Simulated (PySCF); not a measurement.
**C$_{3}$H$_{4}$ClOSi (SMILES O=C/C(Cl)=C\[SiH2]) (doublet): density, localisation and related maps**

| atom | x (Å) | y (Å) | z (Å) |
| --- | --- | --- | --- |
| O | -2.4101 | -1.5394 | 0.2211 |
| C | -1.3145 | -1.0212 | 0.1311 |
| C | -1.0173 | 0.3741 | 0.0284 |
| Cl | -2.3723 | 1.4471 | 0.0342 |
| C | 0.2542 | 0.9037 | -0.0741 |
| Si | 1.8331 | 0.0335 | -0.0994 |
| H | -0.3868 | -1.6389 | 0.1203 |
| H | 0.3057 | 1.9846 | -0.1479 |
| H | 2.0888 | -1.3919 | -0.0169 |
| H | 3.0282 | 0.8532 | -0.2191 |

Geometry: GFN2-xTB.

All numbers below come from UKS B3LYP, pcH-1 on C Cl H O Si, non-relativistic, mean-field spin-orbit, GIAO in PySCF 2.14.0, density-fitted response routines.

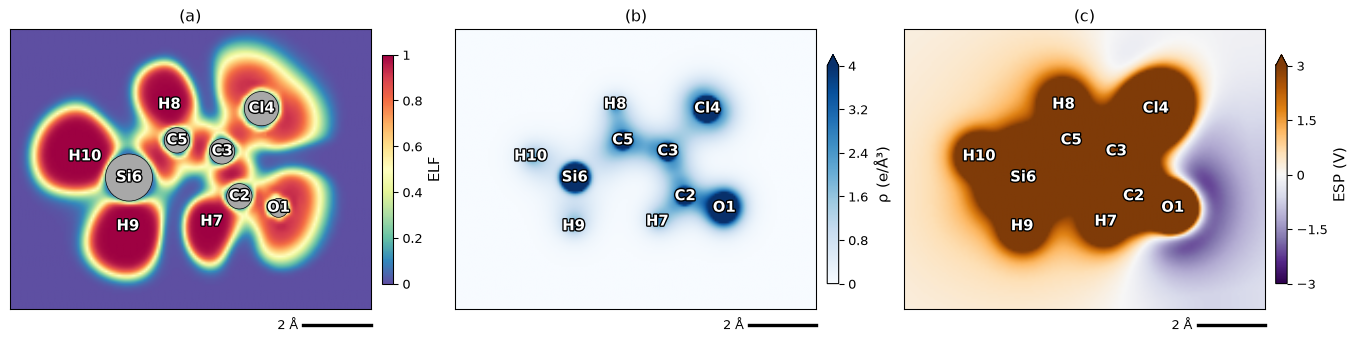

Figure 1. (a) electron localisation function; (b) electron density; (c) molecular electrostatic potential on the molecular plane. Grey discs cover the atomic cores in the ELF map.

> Describe what can be read from this map.

The plane passes through O, C, Cl, Si and H nuclei.
C–O (1.22 Å): ρ is about 3.2 e/Å³ halfway; the ELF peaks at about 0.85 between the atoms; a multiple bond.
C–C (1.38 Å): the density is about 2.1 e/Å³ at the midpoint; the ELF peaks at about 0.95 between the atoms: a covalent bond.
C–Cl (1.73 Å): ρ is about 1.4 e/Å³ halfway; the ELF peaks at about 0.90 between the atoms: a shared electron pair.
C–Si (1.80 Å): the density is about 1 e/Å³ at the midpoint; the ELF peaks at about 0.95 between the atoms: a covalent bond.
C–H (1.08 Å): the density is about 2 e/Å³ at the midpoint; the ELF climbs to about 1 towards the hydrogen, as it does in any bond to H (an ordinary covalent bond to hydrogen).
The ELF also peaks beside O1 and Cl4, away from the bonds: non-bonding electrons, paired or unpaired.
In this plane, outside the dense part of the molecule, the potential is most negative (−2.2 V) near O1.

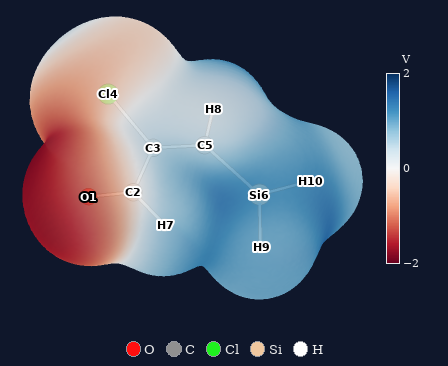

Figure 2. The electrostatic potential painted on the density surface at 0.002 e/bohr³, seen at a tilt; the colour scale runs from red (negative) to blue (positive).

> Describe the electrostatic potential map.

The most negative region (about −1.8 V) lies over O1, the most positive (about +1.5 V) over Si6 and H8. Cl4 shows a σ-hole: about +0.4 V at the tip opposite its bond, against about −0.5 V on its flanks. O1 is a likely acceptor of a hydrogen bond.

Cost: the PySCF run behind this (10 atoms in its input) took 39 s (wall time) on one thread of Arm Neoverse V2, with a peak memory of 0.7 GiB. The host was shared with other jobs.
